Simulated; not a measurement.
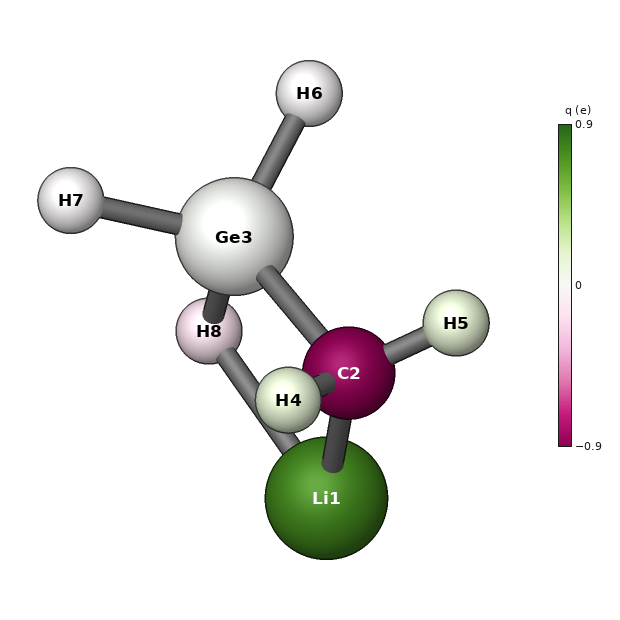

Atoms are coloured by their Mulliken charges. The computed structure is the end point of a PBE0-D4/def2-TZVP optimisation. No frequency run is at hand to confirm it as a minimum. Properties computed with RKS PBE0-D4/def2-TZVP.

Q: Which atom carries the highest charge (most positive or least negative)?

A: Li1 (0.76 e).

Q: And the lowest?

A: C2 (−0.89 e).

Give the Mulliken charges atom by atom.

```json
{"atom": "Li1", "value (e)": "0.76"}
{"atom": "C2", "value (e)": "−0.89"}
{"atom": "Ge3", "value (e)": "0.02"}
{"atom": "H4", "value (e)": "0.14"}
{"atom": "H5", "value (e)": "0.14"}
{"atom": "H6", "value (e)": "−0.02"}
{"atom": "H7", "value (e)": "−0.02"}
{"atom": "H8", "value (e)": "−0.15"}
```

Mulliken values depend strongly on the basis set and can even reverse the polarity of a bond.

A run of the PBE0-D4/def2-TZVP calculation behind this (8 atoms in its input) took 11 s of wall time on 2 threads of Intel Xeon Platinum 8488C. The host was shared with other jobs. The program was a development build.
